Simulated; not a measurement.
# Cl on Mg(0001): change of the work function, part 2 of 4

Aim: the work function of Mg(0001) at several coverages of Cl (fcc site), and the dipole that each adsorbate carries.

Plane-wave DFT, PBE, built-in PAW.

So far, work function, upper face (eV): step 2 (the clean slab) 3.79.

**3. The covered slab, k-mesh 4×4×1, coverage 0.111 ML**

System of this step: Cl/Mg(0001). The cell holds 37 atoms: 36 Mg and 1 Cl. Its edges and angles: a = 9.630 Å, b = 9.630 Å, c = 27.530 Å, α = 90.0°, β = 90.0°, γ = 60.0°. Vacuum lies along c.

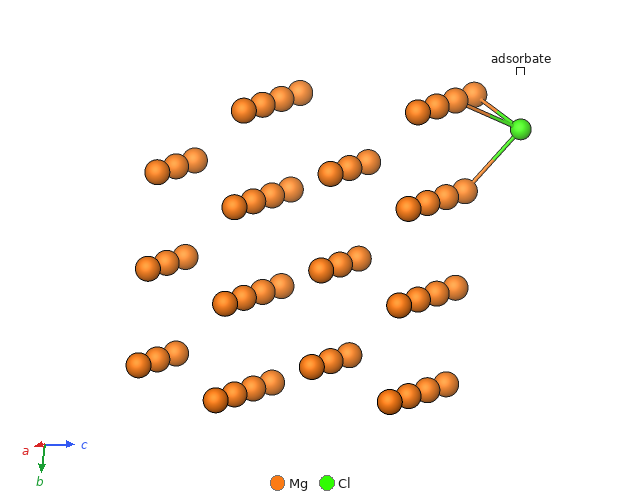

The cell of this step (magnesium orange, chlorine green). Bonds to atoms that aren't drawn are left out. Some periodic images of atoms are drawn too.

The clean slab as it ended is repeated in the plane and the adsorbate is set on one face; the cell's size fixes the coverage, and the k-mesh shrinks with it to keep the sampling density about even. Adsorbate and upper layers relax, since the dipole depends on the height.

The input, input.yaml:

```yaml
crystal:
  lattice:
    - [9.6299999999, 0.0, 0.0]
    - [4.815, 8.3398246384, 0.0]
    - [0.0, 0.0, 27.5304502249]
  atoms:
    - { symbol: Mg, position: [0.2222222222, 0.2222222222, 0.3269107452] }
    - { symbol: Mg, position: [0.0, 0.0, 0.4215884558] }
    - { symbol: Mg, position: [0.2222222222, 0.2222222222, 0.5164513242] }
    - { symbol: Mg, position: [0.0, 0.0, 0.6119858792] }
    - { symbol: Mg, position: [0.2222222222, 0.5555555556, 0.3269107452] }
    - { symbol: Mg, position: [0.0, 0.3333333333, 0.4215884558] }
    - { symbol: Mg, position: [0.2222222222, 0.5555555556, 0.5164513242] }
    - { symbol: Mg, position: [0.0, 0.3333333333, 0.6119858792] }
    - { symbol: Mg, position: [0.2222222222, 0.8888888889, 0.3269107452] }
    - { symbol: Mg, position: [0.0, 0.6666666667, 0.4215884558] }
    - { symbol: Mg, position: [0.2222222222, 0.8888888889, 0.5164513242] }
    - { symbol: Mg, position: [0.0, 0.6666666667, 0.6119858792] }
    - { symbol: Mg, position: [0.5555555556, 0.2222222222, 0.3269107452] }
    - { symbol: Mg, position: [0.3333333333, 0.0, 0.4215884558] }
    - { symbol: Mg, position: [0.5555555556, 0.2222222222, 0.5164513242] }
    - { symbol: Mg, position: [0.3333333333, 0.0, 0.6119858792] }
    - { symbol: Mg, position: [0.5555555556, 0.5555555556, 0.3269107452] }
    - { symbol: Mg, position: [0.3333333333, 0.3333333333, 0.4215884558] }
    - { symbol: Mg, position: [0.5555555556, 0.5555555556, 0.5164513242] }
    - { symbol: Mg, position: [0.3333333333, 0.3333333333, 0.6119858792] }
    - { symbol: Mg, position: [0.5555555556, 0.8888888889, 0.3269107452] }
    - { symbol: Mg, position: [0.3333333333, 0.6666666667, 0.4215884558] }
    - { symbol: Mg, position: [0.5555555556, 0.8888888889, 0.5164513242] }
    - { symbol: Mg, position: [0.3333333333, 0.6666666667, 0.6119858792] }
    - { symbol: Mg, position: [0.8888888889, 0.2222222222, 0.3269107452] }
    - { symbol: Mg, position: [0.6666666667, 0.0, 0.4215884558] }
    - { symbol: Mg, position: [0.8888888889, 0.2222222222, 0.5164513242] }
    - { symbol: Mg, position: [0.6666666667, 0.0, 0.6119858792] }
    - { symbol: Mg, position: [0.8888888889, 0.5555555556, 0.3269107452] }
    - { symbol: Mg, position: [0.6666666667, 0.3333333333, 0.4215884558] }
    - { symbol: Mg, position: [0.8888888889, 0.5555555556, 0.5164513242] }
    - { symbol: Mg, position: [0.6666666667, 0.3333333333, 0.6119858792] }
    - { symbol: Mg, position: [0.8888888889, 0.8888888889, 0.3269107452] }
    - { symbol: Mg, position: [0.6666666667, 0.6666666667, 0.4215884558] }
    - { symbol: Mg, position: [0.8888888889, 0.8888888889, 0.5164513242] }
    - { symbol: Mg, position: [0.6666666667, 0.6666666667, 0.6119858792] }
    - { symbol: Cl, position: [0.1111111111, 0.1111111111, 0.6730892548] }
kpoints:
  mp_grid: { grid: [4, 4, 1] }
hamiltonian:
  xc: pbe
scf:
  occupations: { method: fermi_dirac, width: 0.1 }
  convergence: { dr2_threshold: 1.0e-08 }
efield:
  axis: 3
  dipole_correction: true
  ramp_position: 0.97
  ramp_width: 0.06
relax:
  f_tol: 0.02
  max_steps: 60
  constraints:
    - { sites: [0, 1, 4, 5, 8, 9, 12, 13, 16, 17, 20, 21, 24, 25, 28, 29, 32, 33] }
output:
  write_potential: true
  write_density: true
  volumetric_format: npy
```

Run with:

```console
$ dft run input.yaml --threads 4 --pin off --max-ram 16384MiB --backend cpu --events-out ev --progress --plain --runs-dir out
```

Numbers of over 12 decimals in the logs are rounded to 6 here.

Output:

```text
[...]
Crystal: 37 atoms, lattice volume = 2211.040 Å³
Basis set: ecut = 420 eV, 43143 PW (Γ), exchange–correlation on 144×144×384 points (8 copies of the dense FFT grid, shifted against one another)
Bands: 221, of which v1, the nominal top of the filled ones, is band 184 counted from 1 (183 counted from 0)
Symmetry: 6 space group operations
[...]
k-points: 4 of 16 (time reversal used)
[...]
SCF iter   1: F=—  HF=-70333.521276 eV  |F-HF|=—  |Δ(HF+E_count)|=         —  Δρ=8.07e-4  dr2=5.54e-2  ethr=1.77e-3  p=-0.030 e·Å  D=-2.48e-3 V/Å  ΔV_dip=0.07 eV  dr2_dipole=1.59e-3  V_vac-E_F(+/−)=3.84/3.77 eV  ⟨swp⟩=17.8  Hψ=5532  notcnv=0  defer=5
[...]
SCF iter   8: F=-70333.517609 eV  HF=-70333.517609 eV  |F-HF|=1.83e-9  |Δ(HF+E_count)|=   1.80e-8  Δρ=1.67e-7  dr2=1.46e-9  ethr=2.72e-12  p=-0.032 e·Å  D=-2.62e-3 V/Å  ΔV_dip=0.07 eV  dr2_dipole=7.84e-11  V_vac-E_F(+/−)=3.84/3.77 eV  ⟨swp⟩=9.2  Hψ=4675  notcnv=0
SCF 1 converged in 8 iterations: F = -70333.517609 eV  dr2 = 1.46e-9
[...]
relax step   1: F+E_penalty+E_count = -70333.51760911 eV  Δ(F+E_penalty+E_count) = +0.000e0 eV  max|allowed force component| = 5.268e-1 eV/Å  Δτ_max = 0.0000 Å  (8 SCF iters, accepted)
[...]
SCF iter   7: F=-70333.581612 eV  HF=-70333.581612 eV  |F-HF|=8.08e-9  |Δ(HF+E_count)|=   9.25e-8  Δρ=4.32e-7  dr2=7.70e-9  ethr=2.72e-12  p=-0.050 e·Å  D=-4.09e-3 V/Å  ΔV_dip=0.11 eV  dr2_dipole=1.12e-9  V_vac-E_F(+/−)=3.88/3.77 eV  ⟨swp⟩=9.8  Hψ=5105  notcnv=0
SCF 2 converged in 7 iterations: F = -70333.581612 eV  dr2 = 7.70e-9
relax step   2: F+E_penalty+E_count = -70333.58161171 eV  Δ(F+E_penalty+E_count) = -6.400e-2 eV  max|allowed force component| = 2.095e-1 eV/Å  Δτ_max = 0.0674 Å  (7 SCF iters, accepted)
SCF iter   1: F=—  HF=-70333.588910 eV  |F-HF|=—  |Δ(HF+E_count)|=         —  Δρ=3.09e-4  dr2=4.50e-3  ethr=9.21e-6  p=-0.050 e·Å  D=-4.09e-3 V/Å  ΔV_dip=0.11 eV  dr2_dipole=1.93e-4  V_vac-E_F(+/−)=3.88/3.77 eV  ⟨swp⟩=4.5  Hψ=1654  notcnv=0  defer=12
[...]
SCF iter   7: F=-70333.588230 eV  HF=-70333.588230 eV  |F-HF|=3.58e-9  |Δ(HF+E_count)|=   5.88e-8  Δρ=1.97e-7  dr2=1.78e-9  ethr=2.72e-12  p=-0.062 e·Å  D=-5.10e-3 V/Å  ΔV_dip=0.14 eV  dr2_dipole=2.30e-10  V_vac-E_F(+/−)=3.91/3.77 eV  ⟨swp⟩=9.2  Hψ=5058  notcnv=0
SCF 3 converged in 7 iterations: F = -70333.588230 eV  dr2 = 1.78e-9
relax step   3: F+E_penalty+E_count = -70333.58822995 eV  Δ(F+E_penalty+E_count) = -6.618e-3 eV  max|allowed force component| = 5.459e-2 eV/Å  Δτ_max = 0.0476 Å  (7 SCF iters, accepted)
SCF iter   1: F=—  HF=-70333.588603 eV  |F-HF|=—  |Δ(HF+E_count)|=         —  Δρ=1.01e-4  dr2=6.90e-4  ethr=6.92e-7  p=-0.062 e·Å  D=-5.10e-3 V/Å  ΔV_dip=0.14 eV  dr2_dipole=1.08e-4  V_vac-E_F(+/−)=3.91/3.77 eV  ⟨swp⟩=3.0  Hψ=1499  notcnv=0  defer=11
[...]
SCF iter   6: F=-70333.588710 eV  HF=-70333.588710 eV  |F-HF|=2.71e-9  |Δ(HF+E_count)|=   5.41e-8  Δρ=3.23e-7  dr2=3.93e-9  ethr=2.72e-12  p=-0.067 e·Å  D=-5.48e-3 V/Å  ΔV_dip=0.15 eV  dr2_dipole=2.51e-10  V_vac-E_F(+/−)=3.92/3.77 eV  ⟨swp⟩=9.2  Hψ=5023  notcnv=0
SCF 4 converged in 6 iterations: F = -70333.588710 eV  dr2 = 3.93e-9
relax step   4: F+E_penalty+E_count = -70333.58870955 eV  Δ(F+E_penalty+E_count) = -4.796e-4 eV  max|allowed force component| = 6.153e-3 eV/Å  Δτ_max = 0.0158 Å  (6 SCF iters, accepted)
NSCF: frozen V_eff on 4 k-points
[...]
SCF converged after 6 iterations
Free energy (F): -70333.588710 eV
[...]
Internal energy: -70332.949426 eV  (E = F + TS)
E sigma→0 (E₀):  -70333.269068 eV
Entropy (-TS):   -0.639283 eV (-17.278 meV/atom)
Fermi energy:    -0.141827 eV
Dipole field:    D = -0.005470 V/Å  (p = -0.066836 e·Å, saw-weighted, corrected)
Work function:   Φ+ = 3.9170 eV   Φ− = 3.7664 eV
[...]
--- Forces (eV/Å), atoms counted from 1 ---
  atom   1  Mg     0.00658842     0.00380383    -0.03381940
  atom   2  Mg     0.00317307     0.00183197     0.07618836
  atom   3  Mg     0.00035869     0.00020709    -0.00062701
  atom   4  Mg     0.00031582     0.00018234    -0.00213781
  atom   5  Mg     0.00536087    -0.00309510    -0.03656628
  atom   6  Mg    -0.00000000    -0.00366395     0.07618836
  atom   7  Mg     0.00019534    -0.00011278     0.00043091
  atom   8  Mg    -0.00000000    -0.00036468    -0.00213781
  atom   9  Mg    -0.00000000    -0.00760765    -0.03381940
  atom  10  Mg    -0.02636861     0.01522392    -0.01416404
  atom  11  Mg    -0.00000000    -0.00041418    -0.00062701
  atom  12  Mg    -0.00060619     0.00034998    -0.00086947
  atom  13  Mg     0.00000000     0.00619020    -0.03656628
  atom  14  Mg    -0.00317307     0.00183197     0.07618836
  atom  15  Mg     0.00000000     0.00022556     0.00043091
  atom  16  Mg    -0.00031582     0.00018234    -0.00213781
  atom  17  Mg    -0.00536087    -0.00309510    -0.03656628
  atom  18  Mg    -0.01340699    -0.00774053     0.03465968
  atom  19  Mg    -0.00019534    -0.00011278     0.00043091
  atom  20  Mg    -0.00110152    -0.00063596     0.00146950
  atom  21  Mg     0.00014390    -0.00008308    -0.02664511
  atom  22  Mg     0.00000000     0.01548106     0.03465968
  atom  23  Mg     0.00027135    -0.00015666     0.00002889
  atom  24  Mg     0.00000000     0.00127193     0.00146950
  atom  25  Mg    -0.00658842     0.00380383    -0.03381940
  atom  26  Mg    -0.00000000    -0.03044784    -0.01416404
  atom  27  Mg    -0.00035869     0.00020709    -0.00062701
  atom  28  Mg    -0.00000000    -0.00069997    -0.00086947
  atom  29  Mg     0.00000000     0.00016616    -0.02664511
  atom  30  Mg     0.01340699    -0.00774053     0.03465968
  atom  31  Mg     0.00000000     0.00031333     0.00002889
  atom  32  Mg     0.00110152    -0.00063596     0.00146950
  atom  33  Mg    -0.00014390    -0.00008308    -0.02664511
  atom  34  Mg     0.02636861     0.01522392    -0.01416404
  atom  35  Mg    -0.00027135    -0.00015666     0.00002889
  atom  36  Mg     0.00060619     0.00034998    -0.00086947
  atom  37  Cl    -0.00000000     0.00000000     0.00615343
  max |Σ_I F_I| component: 1.92e-6 eV/Å
--- Band table (eV) ---
  k-point 0: bands = [... 180 lower, -0.4319, -0.4319, -0.2896, 0.2250, 0.2250, 0.2354, 0.2535, 0.2535, ... 33 higher]
  k-point 1: bands = [... 180 lower, -0.3164, -0.2191, -0.1009, -0.0203, -0.0170, 0.1638, 0.4980, 0.5708, ... 33 higher]
  k-point 2: bands = [... 180 lower, -0.5795, -0.3993, -0.0469, -0.0402, -0.0320, -0.0157, 0.1394, 0.2751, ... 33 higher]
  k-point 3: bands = [... 180 lower, -0.7423, -0.6353, -0.3814, -0.3169, -0.1983, -0.1091, -0.0511, 0.1216, ... 33 higher]
--- Relaxed structure (4 steps of the walk, 4 accepted, 0 SCFs on fresh bases) ---
  F+E_penalty+E_count = -70333.58870955 eV   max|allowed force component| = 6.153e-3 eV/Å
  atoms:
    - { symbol: Mg, position: [0.222222, 0.222222, 0.326911] }
    - { symbol: Mg, position: [1.1111101403313757e-11, 1.1111101403313755e-11, 0.421588] }
    - { symbol: Mg, position: [0.221686, 0.221686, 0.517809] }
    - { symbol: Mg, position: [-0.00395028, -0.00395028, 0.613306] }
    - { symbol: Mg, position: [0.222222, 0.555556, 0.326911] }
    - { symbol: Mg, position: [1.1111112030448567e-11, 0.333333, 0.421588] }
    - { symbol: Mg, position: [0.222105, 0.555614, 0.514816] }
    - { symbol: Mg, position: [-0.00395028, 0.341234, 0.613306] }
    - { symbol: Mg, position: [0.222222, 0.888889, 0.326911] }
    - { symbol: Mg, position: [-2.2222224060897133e-11, 0.666667, 0.421588] }
    - { symbol: Mg, position: [0.221686, 0.889960, 0.517809] }
    - { symbol: Mg, position: [0.00135397, 0.665990, 0.611704] }
    - { symbol: Mg, position: [0.555556, 0.222222, 0.326911] }
    - { symbol: Mg, position: [0.333333, 1.1111101403313754e-11, 0.421588] }
    - { symbol: Mg, position: [0.555614, 0.222105, 0.514816] }
    - { symbol: Mg, position: [0.341234, -0.00395028, 0.613306] }
    - { symbol: Mg, position: [0.555556, 0.555556, 0.326911] }
    - { symbol: Mg, position: [0.333333, 0.333333, 0.421588] }
    - { symbol: Mg, position: [0.555614, 0.555614, 0.514816] }
    - { symbol: Mg, position: [0.335536, 0.335536, 0.609446] }
    - { symbol: Mg, position: [0.555556, 0.888889, 0.326911] }
    - { symbol: Mg, position: [0.333333, 0.666667, 0.421588] }
    - { symbol: Mg, position: [0.556351, 0.888491, 0.515996] }
    - { symbol: Mg, position: [0.335536, 0.662261, 0.609446] }
    - { symbol: Mg, position: [0.888889, 0.222222, 0.326911] }
    - { symbol: Mg, position: [0.666667, -2.222223468803194e-11, 0.421588] }
    - { symbol: Mg, position: [0.889960, 0.221686, 0.517809] }
    - { symbol: Mg, position: [0.665990, 0.00135397, 0.611704] }
    - { symbol: Mg, position: [0.888889, 0.555556, 0.326911] }
    - { symbol: Mg, position: [0.666667, 0.333333, 0.421588] }
    - { symbol: Mg, position: [0.888491, 0.556351, 0.515996] }
    - { symbol: Mg, position: [0.662261, 0.335536, 0.609446] }
    - { symbol: Mg, position: [0.888889, 0.888889, 0.326911] }
    - { symbol: Mg, position: [0.666667, 0.666667, 0.421588] }
    - { symbol: Mg, position: [0.888491, 0.888491, 0.515996] }
    - { symbol: Mg, position: [0.665990, 0.665990, 0.611704] }
    - { symbol: Cl, position: [0.111111, 0.111111, 0.676086] }
```

Wall time 4.4 min (4 threads of Arm Neoverse V1, shared host); peak memory 7.8 GiB.

This run has no spin polarisation although its electron count is odd.

The steps of the relaxation:

```
step  energy less that of the first step (eV)  largest force component (eV/Å)
   1                                   0.0000                          0.5268
   2                                  -0.0640                          0.2095
   3                                  -0.0706                          0.0546
   4                                  -0.0711                          0.0062
```

Forces are held to the 6 operations that the run works with; a distortion that breaks them can't arise in this run.

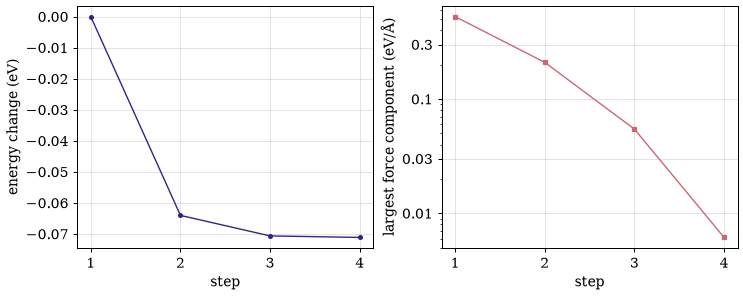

Energy and largest force along the relaxation.

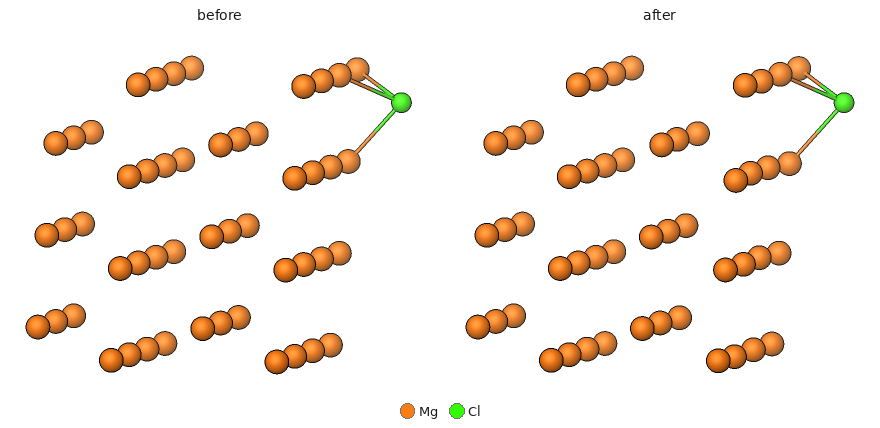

Before and after, at one scale. Bonds to atoms that aren't drawn are left out.

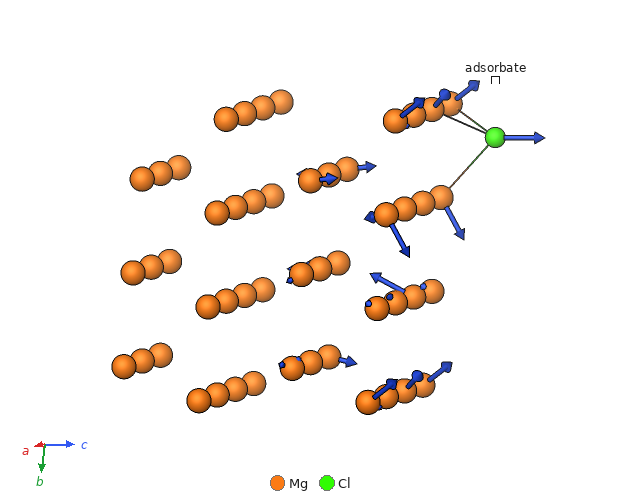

Displacements in the relaxation, exaggerated; the longest in the cell stands for 0.08 Å. Bonds to atoms that aren't drawn are left out. Some periodic images of atoms are drawn too.

The atoms that moved most (Å):

```
atom      dx      dy      dz  length
Cl37   0.000   0.000   0.083   0.083
Mg32  -0.032   0.018  -0.070   0.079
Mg24   0.000  -0.037  -0.070   0.079
Mg20   0.032   0.018  -0.070   0.079
 Mg4  -0.057  -0.033   0.036   0.075
Mg16   0.057  -0.033   0.036   0.075
 Mg8   0.000   0.066   0.036   0.075
Mg15   0.000  -0.001  -0.045   0.045
```

Final coordinates:

```
Mg Cl
1.0
     9.63000    0.00000    0.00000
     4.81500    8.33982    0.00000
     0.00000    0.00000   27.53045
Mg Cl
36 1
Direct
  0.22222 0.22222 0.32691
  0.00000 0.00000 0.42159
  0.22169 0.22169 0.51781
  0.99605 0.99605 0.61331
  0.22222 0.55556 0.32691
  0.00000 0.33333 0.42159
  0.22211 0.55561 0.51482
  0.99605 0.34123 0.61331
  0.22222 0.88889 0.32691
  0.00000 0.66667 0.42159
  0.22169 0.88996 0.51781
  0.00135 0.66599 0.61170
  0.55556 0.22222 0.32691
  0.33333 0.00000 0.42159
  0.55561 0.22211 0.51482
  0.34123 0.99605 0.61331
  0.55556 0.55556 0.32691
  0.33333 0.33333 0.42159
  0.55561 0.55561 0.51482
  0.33554 0.33554 0.60945
  0.55556 0.88889 0.32691
  0.33333 0.66667 0.42159
  0.55635 0.88849 0.51600
  0.33554 0.66226 0.60945
  0.88889 0.22222 0.32691
  0.66667 0.00000 0.42159
  0.88996 0.22169 0.51781
  0.66599 0.00135 0.61170
  0.88889 0.55556 0.32691
  0.66667 0.33333 0.42159
  0.88849 0.55635 0.51600
  0.66226 0.33554 0.60945
  0.88889 0.88889 0.32691
  0.66667 0.66667 0.42159
  0.88849 0.88849 0.51600
  0.66599 0.66599 0.61170
  0.11111 0.11111 0.67609
```

This step gave:

```yaml
energy_at_zero_smearing: -70333.2691 eV
work_function_upper_face: 3.917 eV
work_function_lower_face: 3.766 eV
dipole_along_the_normal: -0.06684 e·Å
step_between_the_vacuum_levels: 0.1506 eV
```

Running mean over 2.60652 Å of the planar mean; the ramp of the sawtooth is left out. The electron's electrostatic potential energy less the Fermi level by z:

```
z (Å)  electron's electrostatic potential energy less the Fermi level (eV)
    4                                                                 3.76
    6                                                                 3.62
    8                                                                -2.11
   10                                                                -4.04
   12                                                                -4.01
   14                                                                -4.01
   16                                                                -4.02
   18                                                                -1.87
   20                                                                 3.49
   22                                                                 3.92
   24                                                                 3.92
```

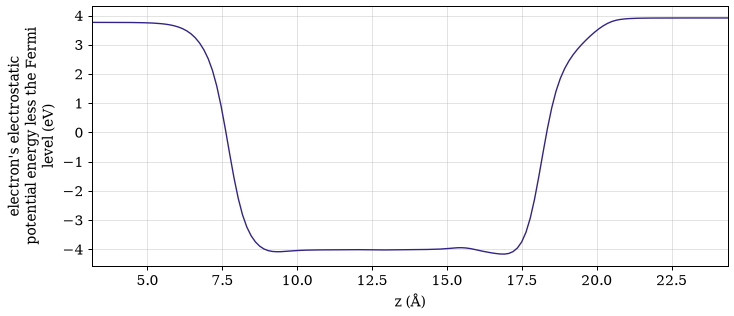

Electron's electrostatic potential energy less the Fermi level, plotted against z.

The relaxation took 4 steps and lowered the energy by 0.071 eV; the largest force on the free atoms ends at 0.0062 eV/Å.

The covered face has 3.92 eV, +0.13 eV against the clean one; the bare back face has moved by -0.03 eV, a measure of how thin the slab is.

[end of part 2 of 4]

[Logs are printed without paths, hosts, clocks, repeated set-up lines and the standing remarks that a program may print on its own settings, such as how far it seeks lower states.]

[Hosts, paths, dates, database ids (printed as entryN), source tags and the programs' standing remarks are cut or masked in the printed files.]

[Maps of the electrostatic potential energy from the program leave out the sawtooth potential of an applied field or a dipole correction, so their vacuum need not be flat; planar profiles and work functions include it.]
